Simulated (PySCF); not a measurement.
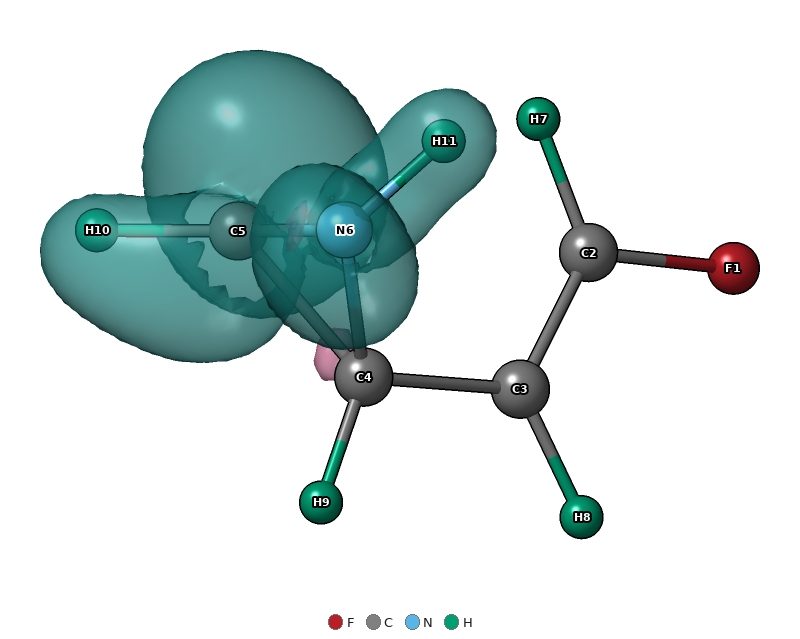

C$_{4}$H$_{5}$FN (doublet). Isosurfaces of the spin density at +0.03 (teal) and −0.03 e/Å³ (pink), seen at a tilt.

Geometry: GFN2-xTB.

Method: PySCF, UKS B3LYP, pcH-1 on C F H N, non-relativistic, mean-field spin-orbit, GIAO.

```xyz
11

F     2.8580    0.5775    0.0247
C     1.5159    0.5391    0.0612
C     0.8402   -0.5210   -0.3496
C    -0.6308   -0.6164   -0.3017
C    -1.4420    0.6109   -0.2633
N    -1.3690   -0.1569    0.8842
H     1.0954    1.4570    0.4472
H     1.3744   -1.3775   -0.7317
H    -1.0329   -1.5366   -0.7181
H    -2.3525    0.8567   -0.7700
H    -0.8513    0.1699    1.6913
```

> Describe the spin distribution.

The unpaired spin (1 electron) lies mostly on C5 (about 0.6) and N6 (about 0.2), in electrons by Hirshfeld's partition.

Run time: the PySCF run behind this (11 atoms in its input) needed 33 s on one thread of Intel Xeon at 2.7 GHz, with a peak memory of 0.79 GiB. The host was shared, so the time is rough.
